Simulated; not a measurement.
# Work function of S/W(100)

A slab of S/W(100) between vacuum on both sides (PBE, 6 × 6 k-points in the plane). The curve is the electrostatic potential energy of an electron, averaged over planes parallel to the surface; zero is the Fermi level.

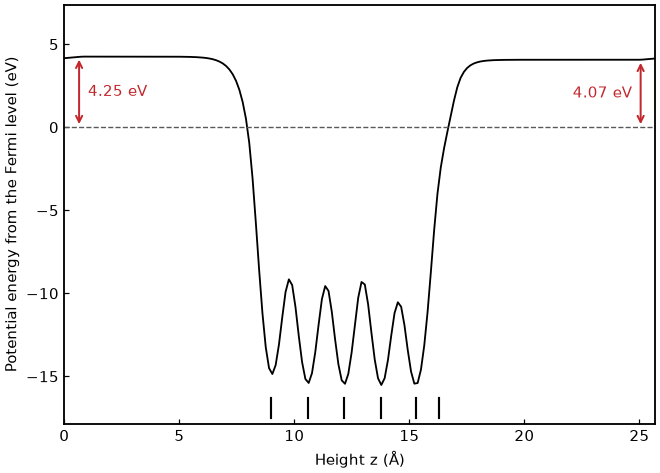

Away from the slab the potential is flat, and its height above the Fermi level is the work function: 4.07 eV on the upper face and 4.25 eV on the lower one. The difference of 0.18 eV is the step that the slab's dipole makes between its two sides. The ticks at the foot mark the six atomic layers, the adsorbate among them, 7.3 Å from the first to the last. There is one S atom to 39.9 Å² of surface. S sits on the upper face alone, in hollows; whether it would rather sit elsewhere isn't told here. The lower face is bare. Near the atoms the curve depends on how their cores are smoothed; only its flat parts count here. With so few layers the work function can still change by about a tenth of an eV as the slab grows.

Unless a measurement is named, the values are calculated.

The run (relaxation of atoms and DOS, PBE, W20S, 21 atoms, k-mesh 6×6×1, cutoff 420 eV) took 11 min on 4 threads of Arm Neoverse V1, shared host.
